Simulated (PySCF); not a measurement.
**One shape, several levels: C2H6AlBr (SMILES C[CH2][AlH][Br])**

Wanted: a comparison of 6 runs (HF/3-21G, HF/def2-SVP, B3LYP/6-31G*, TPSSh/6-31G**, TPSSh/def2-SVP, B3LYP/cc-pVTZ) of C2H6AlBr. Input form: a Python script.

The calculation is run with PySCF 2.14.0.

## (1) The structure to begin with

C2H6AlBr has 10 atoms, charge 0, and is taken as a singlet. SMILES: `C[CH2][AlH][Br]`. The shape is that of a PBE0-D4/def2-TZVP optimisation. This is one conformer, not always the lowest.

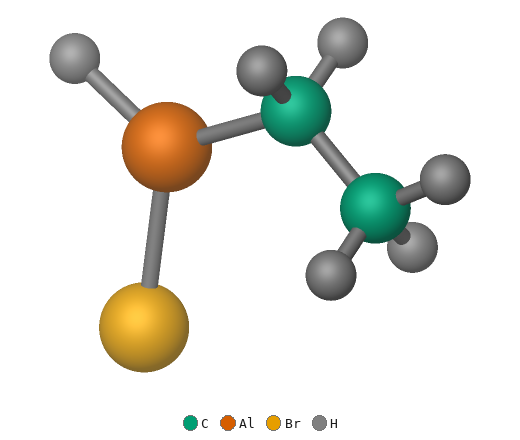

Viewed from a chosen angle; carbon teal, aluminium orange, bromine amber, hydrogen grey.

## (2) Energy and forces at HF/3-21G (run 1)

The input, mol.xyz:

```xyz
10

C     -1.018200     0.797500     0.236600
C      0.060100    -0.183500     0.689500
Al     1.251500    -0.894000    -0.678500
Br     0.950500    -0.261800    -2.834800
H     -1.684400     0.349700    -0.504400
H     -1.636700     1.135300     1.073000
H     -0.584600     1.685200    -0.229900
H      0.699200     0.271300     1.458900
H     -0.391900    -1.049900     1.192100
H      2.437500    -1.900800    -0.399400
```

The input, run.py:

```python
# C[CH2][AlH][Br]
import pyscf.grad
from pyscf import gto

mol = gto.M(
    atom='mol.xyz',
    basis='3-21g',
    verbose=3,
    max_memory=1860,
    charge=0,
)

mf = mol.RHF()
mf.conv_tol = 1e-10
mf.kernel()
if not mf.converged:
    mf = mf.newton().run(mf.mo_coeff, mf.mo_occ)

e_tot = mf.e_tot
print('E(%s) = %.9f' % ('HF', e_tot))
grad = mf.Gradients().kernel()
mf.analyze()
```

Started as:

```bash
$ OMP_NUM_THREADS=1 python run.py
```

The program printed:

```text
converged SCF energy = -2879.49371879194
[... 19 lines left out ...]
MO #10  energy= -7.33155890754487  occ= 2
[... 10 lines left out ...]
MO #21  energy= -3.05137663719403  occ= 2
[... 10 lines left out ...]
MO #32  energy= -0.409410529022912 occ= 2
[... 10 lines left out ...]
MO #43  energy= 0.375358056894354  occ= 0
[... 10 lines left out ...]
MO #54  energy= 1.06806144350281   occ= 0
[... 10 lines left out ...]
MO #65  energy= 2.28948538844394   occ= 0
[... 11 lines left out ...]
Dipole moment(X, Y, Z, Debye): -0.18720, -0.32970,  2.65451
```

Run time: 3.6 s. Hardware: 1 thread of Intel Xeon at 2.70GHz, shared host; peak memory 0.14 GiB.

## (3) Energy and gradient at HF/def2-SVP (run 2)

The input, run.py:

```python
# C[CH2][AlH][Br]
import pyscf.grad
from pyscf import gto, scf

mol = gto.Mole()
mol.atom = '''
C     -1.018200     0.797500     0.236600
C      0.060100    -0.183500     0.689500
Al     1.251500    -0.894000    -0.678500
Br     0.950500    -0.261800    -2.834800
H     -1.684400     0.349700    -0.504400
H     -1.636700     1.135300     1.073000
H     -0.584600     1.685200    -0.229900
H      0.699200     0.271300     1.458900
H     -0.391900    -1.049900     1.192100
H      2.437500    -1.900800    -0.399400
'''
mol.spin = 0
mol.basis = 'def2-svp'
mol.max_memory = 1860
mol.verbose = 3
mol.build()

calc0 = scf.RHF(mol)
calc0.conv_tol = 1e-10
calc0.kernel()
if not calc0.converged:
    calc0 = calc0.newton().run(calc0.mo_coeff, calc0.mo_occ)

e_final = calc0.e_tot
print('E = %.10f Eh' % e_final)
grad = calc0.Gradients().kernel()
calc0.analyze()
```

Started as:

```bash
$ OMP_NUM_THREADS=1 python run.py
```

The program printed:

```text
converged SCF energy = -2893.18624875974
[... 27 lines left out ...]
MO #18  energy= -3.16629134575875  occ= 2
[... 17 lines left out ...]
MO #36  energy= 0.153266184423815  occ= 0
[... 17 lines left out ...]
MO #54  energy= 0.661878518625837  occ= 0
[... 17 lines left out ...]
MO #72  energy= 1.07048514626429   occ= 0
[... 17 lines left out ...]
MO #90  energy= 2.24229577093705   occ= 0
[... 17 lines left out ...]
MO #108 energy= 4.16045185000629   occ= 0
[... 11 lines left out ...]
Dipole moment(X, Y, Z, Debye): -0.25614, -0.15858,  2.01964
```

It took 14 s on 1 thread of Intel Xeon at 2.70GHz, shared host; peak memory 0.25 GiB.

Runs 3 to 5 aren't shown in full; the table further down has their settings and results.

## (4) Energy and gradient at B3LYP/cc-pVTZ (run 6)

The input, job.py:

```python
from pyscf import gto, dft

system = gto.M(
    atom='''
C   -1.018200   0.797500   0.236600
C    0.060100  -0.183500   0.689500
Al   1.251500  -0.894000  -0.678500
Br   0.950500  -0.261800  -2.834800
H   -1.684400   0.349700  -0.504400
H   -1.636700   1.135300   1.073000
H   -0.584600   1.685200  -0.229900
H    0.699200   0.271300   1.458900
H   -0.391900  -1.049900   1.192100
H    2.437500  -1.900800  -0.399400
''',
    max_memory=1860,
    basis='cc-pvtz',
    verbose=3,
    spin=0,
)

mf = dft.RKS(system, xc='b3lyp')
mf.conv_tol = 1e-10
mf.grids.level = 5
mf.kernel()
if not mf.converged:
    mf = mf.newton().run(mf.mo_coeff, mf.mo_occ)

e_tot = mf.e_tot
print('E(%s) = %.9f' % ('B3LYP', e_tot))
grad = mf.nuc_grad_method().kernel()
mf.analyze()
```

Started as:

```bash
$ OMP_NUM_THREADS=1 python job.py
```

The program printed:

```text
converged SCF energy = -2896.6133745762
[... 45 lines left out ...]
MO #36  energy= 0.0257072976843542 occ= 0
[... 36 lines left out ...]
MO #73  energy= 0.615212849720958  occ= 0
[... 36 lines left out ...]
MO #110 energy= 1.40942177233689   occ= 0
[... 36 lines left out ...]
MO #147 energy= 2.83304498889343   occ= 0
[... 36 lines left out ...]
MO #184 energy= 3.93901560331291   occ= 0
[... 36 lines left out ...]
MO #221 energy= 13.2517661082711   occ= 0
[... 11 lines left out ...]
Dipole moment(X, Y, Z, Debye): -0.37217, -0.04143,  1.88965
```

It took 6.3 min on 1 thread of Intel Xeon at 2.70GHz, shared host; peak memory 1.8 GiB.

## (5) Overview of the runs

```csv
run,level,integration grid,energy (Eh),dipole moment (D),HOMO energy (eV),LUMO energy (eV),wall time
1,HF/3-21G,–,-2879.493719,2.68,-10.47,1.42,3.6 s
2,HF/def2-SVP,–,-2893.186249,2.04,-10.69,1.61,14 s
3,B3LYP/6-31G* (spherical functions),5,-2896.196190,2.16,-7.43,-1.40,44 s
4,TPSSh/6-31G** (spherical functions),5,-2896.093565,2.15,-7.06,-1.56,96 s
5,TPSSh/def2-SVP,5,-2895.971039,1.86,-7.10,-1.52,70 s
6,B3LYP/cc-pVTZ,5,-2896.613375,1.93,-7.53,-1.45,6.3 min
```

## (6) Results

| quantity | value |
| --- | --- |
| run 6: total energy | -2896.61337 Eh |
| run 6: dipole moment | 1.93 D |
| run 6: HOMO energy | -7.53 eV |
| run 6: LUMO energy | -1.45 eV |
| run 6: HOMO–LUMO gap | 6.08 eV |
| run 6: largest force on an atom | 0.261 eV/Å |

The dipole moment (its size) runs from 1.86 D (TPSSh/def2-SVP) to 2.68 D (HF/3-21G). The two ends differ in method and basis. The HOMO–LUMO gap runs from 5.50 eV (TPSSh/6-31G**) to 12.30 eV (HF/def2-SVP). Totals of different functionals can't be ranked against each other. All runs together took 10 min, the longest 6.3 min.
